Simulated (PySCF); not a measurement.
## Geometry relaxation, with input and output: C$_{2}$H$_{8}$Si

System: C$_{2}$H$_{8}$Si, SMILES CC[SiH3].
Method: PBE0-D3(BJ)/def2-SVPD geometry optimisation, gas phase (PySCF 2.14.0).

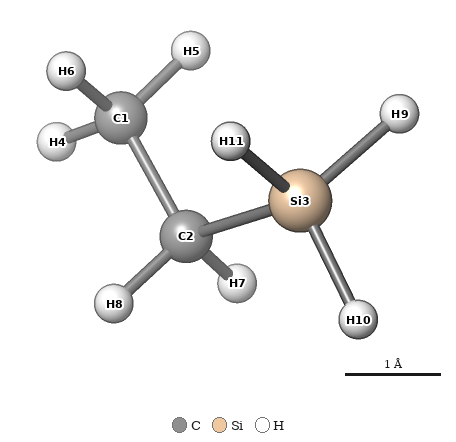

*The structure as given in the input (ball-and-stick view, seen at a tilt; atoms are numbered from 1 in the order of the input).*

Bond lengths as drawn: C–C 1.52 Å, C–H 1.09 Å, C–Si 1.90 Å and H–Si 1.46 Å.

**Input**
```
{"job": {"xc": "PBE0", "basis": "def2-SVPD", "d3": "d3bj", "grid": 2, "kind": "geom"}, "charge": 0, "multiplicity": 1}
C      0.574347    -1.268471    -0.244986
C      0.465250     0.232704    -0.487982
Si    -0.876112     1.061639     0.575266
H      1.349017    -1.711029    -0.870513
H     -0.367806    -1.763539    -0.471460
H      0.821617    -1.472596     0.794867
H      0.257172     0.407010    -1.545701
H      1.433591     0.695726    -0.287099
H     -2.179469     0.465541     0.271748
H     -0.908131     2.493729     0.272569
H     -0.569475     0.859284     1.993291
```

The first line tells a small driver script what to run in PySCF; the rest is the geometry in Å.

Hardware: 1 CPU thread, shared host.

Launch command:
```bash
OMP_NUM_THREADS=1 python <driver script> task.json out
```

**Output**
```
step   0  E = -370.14702939  max force = 0.014629
step   1  E = -370.14887390  max force = 0.001884
step   2  E = -370.14890818  max force = 0.000408
step   3  E = -370.14891162  max force = 0.000158
optimisation converged
```

**Trajectory as extended XYZ (Å, eV, eV/Å), 4 frames, from step=0 to step=3**
```
11
Properties=species:S:1:pos:R:3:forces:R:3 step=0 energy=-10072.21370
C     0.5744   -1.2685   -0.2450   -0.0442   0.3889  -0.0490
C     0.4652    0.2327   -0.4880   -0.2573  -0.2475   0.2991
Si   -0.8761    1.0616    0.5753    0.7522  -0.3016  -0.6444
H     1.3490   -1.7110   -0.8705    0.2289  -0.1963  -0.1710
H    -0.3678   -1.7635   -0.4715   -0.3098  -0.2818  -0.0583
H     0.8216   -1.4726    0.7949    0.0897  -0.1798   0.3695
H     0.2572    0.4070   -1.5457   -0.1282   0.2012  -0.2965
H     1.4336    0.6957   -0.2871    0.2307   0.2920   0.0870
H    -2.1795    0.4655    0.2717   -0.5364  -0.2150  -0.0778
H    -0.9081    2.4937    0.2726   -0.0986   0.5969  -0.0363
H    -0.5695    0.8593    1.9933    0.0730  -0.0570   0.5777
11
Properties=species:S:1:pos:R:3:forces:R:3 step=1 energy=-10072.26389
C     0.5612   -1.2970   -0.2199   -0.0154  -0.0686   0.0299
C     0.4656    0.2036   -0.4755    0.0515   0.0969  -0.0672
Si   -0.8524    1.0766    0.5573   -0.0351  -0.0486   0.0454
H     1.3397   -1.7631   -0.8430   -0.0196   0.0124   0.0157
H    -0.3883   -1.8070   -0.4439    0.0206   0.0106   0.0059
H     0.8078   -1.5135    0.8309   -0.0065   0.0037  -0.0225
H     0.2518    0.3965   -1.5409   -0.0061   0.0079   0.0390
H     1.4369    0.6877   -0.2746   -0.0394  -0.0008   0.0016
H    -2.2009    0.4911    0.2726    0.0159   0.0078   0.0019
H    -0.9084    2.5440    0.2732    0.0352  -0.0214  -0.0309
H    -0.5703    0.8929    2.0165   -0.0010   0.0001  -0.0187
11
Properties=species:S:1:pos:R:3:forces:R:3 step=2 energy=-10072.26483
C     0.5604   -1.2962   -0.2192    0.0027  -0.0103  -0.0004
C     0.4655    0.2059   -0.4757    0.0208   0.0092  -0.0203
Si   -0.8528    1.0720    0.5587   -0.0190  -0.0080   0.0210
H     1.3381   -1.7624   -0.8415    0.0001  -0.0030   0.0008
H    -0.3887   -1.8055   -0.4430   -0.0004   0.0045  -0.0012
H     0.8064   -1.5124    0.8310   -0.0001   0.0046  -0.0006
H     0.2496    0.4017   -1.5391   -0.0082  -0.0005   0.0056
H     1.4341    0.6926   -0.2736   -0.0063   0.0000   0.0075
H    -2.2011    0.4890    0.2732    0.0021   0.0018   0.0012
H    -0.8986    2.5369    0.2652    0.0096   0.0022  -0.0109
H    -0.5700    0.8903    2.0169   -0.0012  -0.0004  -0.0028
11
Properties=species:S:1:pos:R:3:forces:R:3 step=3 energy=-10072.26492
C     0.5610   -1.2964   -0.2197    0.0024   0.0025  -0.0028
C     0.4654    0.2061   -0.4756    0.0039  -0.0081  -0.0019
Si   -0.8536    1.0708    0.5598   -0.0016   0.0031   0.0015
H     1.3387   -1.7631   -0.8417    0.0009  -0.0006  -0.0005
H    -0.3884   -1.8050   -0.4437   -0.0013  -0.0005  -0.0003
H     0.8067   -1.5118    0.8306    0.0001  -0.0002   0.0014
H     0.2480    0.4027   -1.5384   -0.0042   0.0008  -0.0008
H     1.4330    0.6938   -0.2723    0.0002   0.0019   0.0039
H    -2.2024    0.4894    0.2743   -0.0005   0.0003   0.0004
H    -0.8946    2.5351    0.2615    0.0006   0.0009  -0.0012
H    -0.5711    0.8904    2.0180   -0.0006   0.0000   0.0004
```

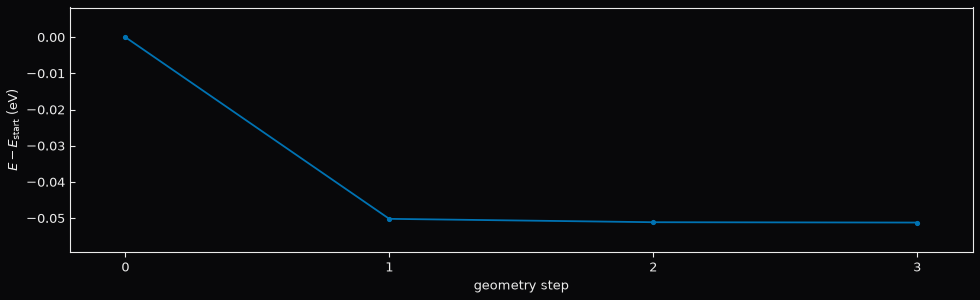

*Progress of the relaxation, step by step (steps are counted from 0).*

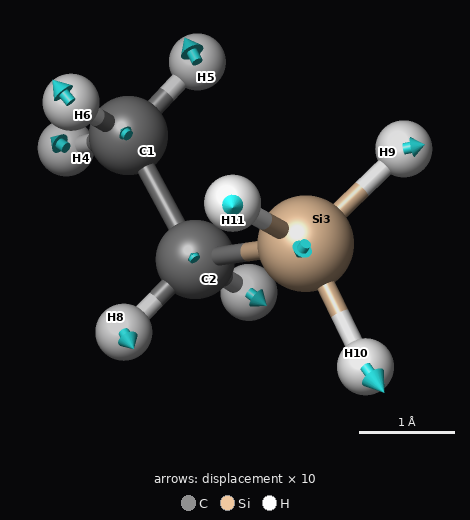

*The starting structure with the displacements as teal arrows, magnified 10 times (ball-and-stick view, seen at a tilt). The two geometries are laid on each other by the best rigid fit.*

The atom that moves furthest after the best rigid fit is H10 (0.038 Å). By element the largest moves are H 0.038 Å, Si 0.024 Å, C 0.013 Å. Among the contacts that change: Si3–H11 1.465 → 1.496 Å, Si3–H10 1.464 → 1.495 Å, C2–Si3 1.902 → 1.887 Å, C1–H4 1.090 → 1.100 Å. The energy falls by 0.051 eV in 3 geometry steps. Largest force component: 0.75 eV/Å at the start, 0.0081 eV/Å at the end. (Atoms are counted from 1 in the order of the input.)

**Results in brief**

```csv
quantity,value
outcome,converged
total energy,−370.148912 hartree
dipole moment,0.87 D
point group,Cs
wall time,21 s
peak memory,0.56 GiB
```

Hardware used: one thread of Arm Neoverse V1. The machine was shared with other jobs.
